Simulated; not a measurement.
# Band structure of ZrSe₂

A single layer of ZrSe₂ with a hexagonal cell, 3.1 Å from its lowest to its highest nuclei; a = 3.718 Å in the plane. The plot shows bands taken from an LDA calculation by the program (a plane-wave cutoff of 420 eV and 6 × 6 × 1 k-points). Dots are the computed points. Zero is the top of the valence band.

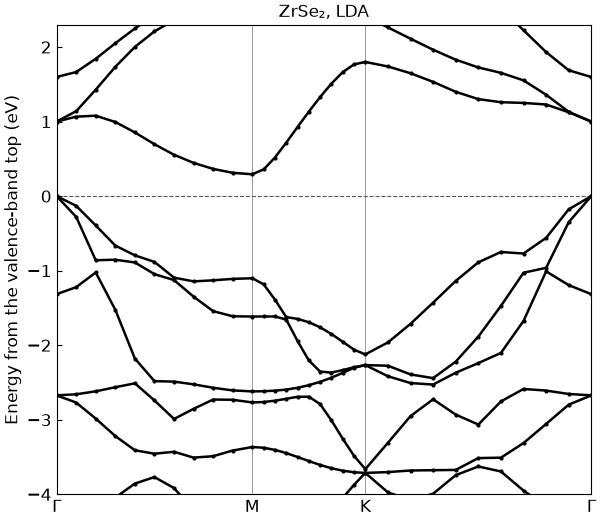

**Where on the path is the highest filled state?** At Γ.

**Where is the bottom of the conduction band?** At M.

**Is the gap on this path direct, and how large is it?** Indirect, 0.29 eV; the smallest vertical gap is 1.00 eV.

LDA as a rule gives too small a gap, so the measured one is probably larger. The run leaves out spin–orbit coupling, which splits some of these bands by up to a few tenths of an eV.

Cost of the run (SCF and bands, LDA, ZrSe2, 3 atoms, k-mesh 6×6×1, cutoff 420 eV): 3.6 s of wall time on 4 threads of Arm Neoverse V1, shared host.
